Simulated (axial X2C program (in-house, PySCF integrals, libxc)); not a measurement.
# Relativistic diatomic calculation, with input and output: HsS⁺

- system: HsS⁺, single determinant with M_S = 1/2 and |Λ| = 1 (not the lowest found).
- method: PBE0, spin-free X2C-1e, Hs dyall-cv3z, S dyall-av3z (cores contracted) (axial X2C program (in-house, PySCF integrals, libxc))

## Input
```
{"zs": [108, 16], "q": 1, "bas": ["dyall-cv3z", "dyall-av3z"], "levels": ["PBE0", "HF", "r2SCAN0"], "cc": true, "r0": 2.19, "thr": -2.0, "nmax": 90, "npts": 10, "nst": 2, "ntry": 6}
```

The line is the task of a batch: nuclear charges, charge, bases, the levels to run, a first guess of the distance and further settings. This report covers PBE0 without spin-orbit coupling. The log is that of the reference distance 2.046 Å.

Launched within a batch (the task file carries these settings):
```bash
python <driver script> task.json out
```

## The program's output
```
spin-free X2C-1e  PBE0
basis functions 283  fitting functions 1258  grid points 5083
iter        total energy     max residual
   1     -43007.823358516     1.97e+01
   2     -43014.419452494     7.29e-02
   3     -43014.342172620     1.26e-01
   4     -43014.520076458     6.37e-03
   5     -43014.521639670     2.82e-03
   6     -43014.521387803     4.35e-03
   7     -43014.521856785     3.46e-04
   8     -43014.521859595     2.94e-04
   9     -43014.521861356     7.88e-05
  10     -43014.521861831     5.64e-05
  11     -43014.521861945     1.58e-05
  12     -43014.521861978     5.43e-06
  13     -43014.521861981     1.07e-06
  14     -43014.521861981     2.53e-07
converged
one-electron -58844.06926878  Coulomb 16073.47598293  exact exchange -169.35076322  xc functional -521.50753943  nuclear repulsion 446.92972652
```

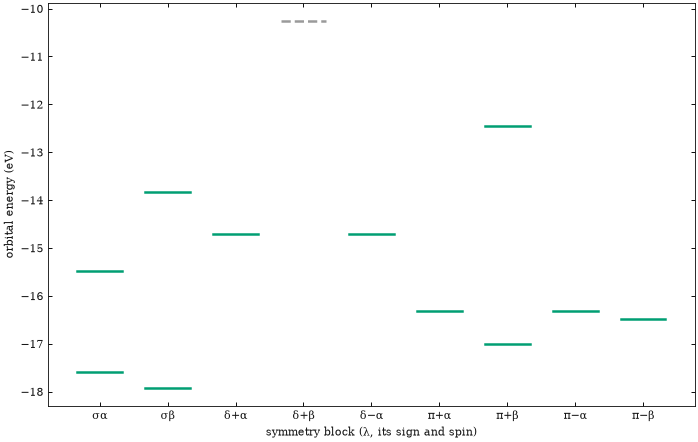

Figure 1. Orbital energies near the frontier at 2.05 Å, filled (solid) and empty (dashed); a label such as π−α means λ = −1 and α spin. The highest filled orbital (π+β; 52 % Hs d, 29 % S p) lies at −12.45 eV, the lowest empty one (δ+β; 97 % Hs d) at −10.26 eV.

## Outcome

```
                    quantity                                        value
                     outcome  not converged in a step after the SCF shown
largest ⟨S²⟩ along the curve                                         1.87
                    hardware                    1 CPU thread, shared host
                   wall time                                         11 s
```

## Diagnosis

The SCF whose log is shown converged, but a later step did not. The run therefore gave no full result. ⟨S²⟩ reaches 1.87 where a pure state of this multiplicity has 0.75, so the determinant is spin-contaminated.

The run behind this (2 atoms in its input) lasted 11 s of wall time on one thread (processor not recorded).
